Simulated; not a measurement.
# The band structure of WTe₂

A single layer of WTe₂ with a hexagonal cell, 3.6 Å from its lowest to its highest nuclei, a = 3.558 Å in the plane. These bands were calculated with the PBE functional (a plane-wave cutoff of 420 eV and 12 × 12 × 1 k-points). Dots are the computed points. Zero is the top of the valence band.

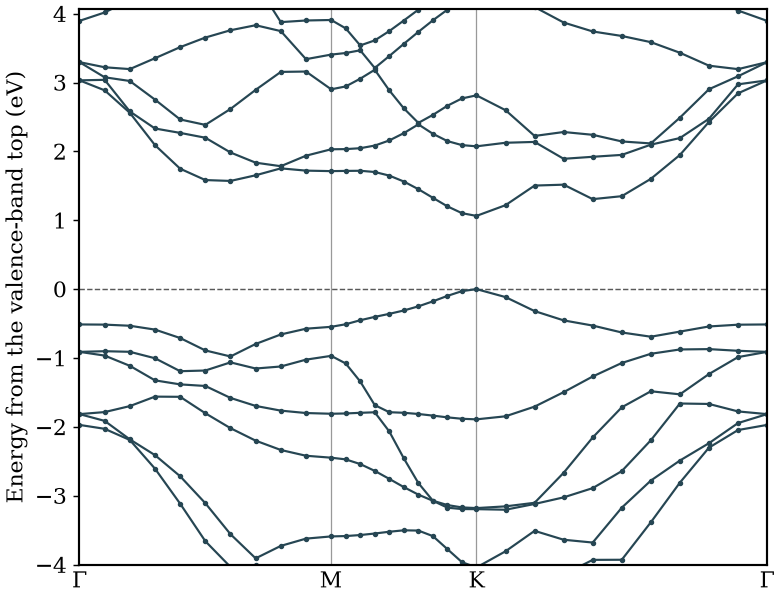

## Exercises

1. Where on the path does the valence band peak?
2. Where is the bottom of the conduction band?
3. Is the gap on this path direct, and how large is it?

## Answers

1. At K.
2. At K.
3. Direct, 1.06 eV.

PBE as a rule gives too small a gap, so the measured one is probably larger. Spin–orbit coupling is left out.

The run (SCF and bands, PBE, Te2W, 3 atoms, k-mesh 12×12×1, cutoff 420 eV) took 72 s on 12 threads of Arm Neoverse V2, shared host.
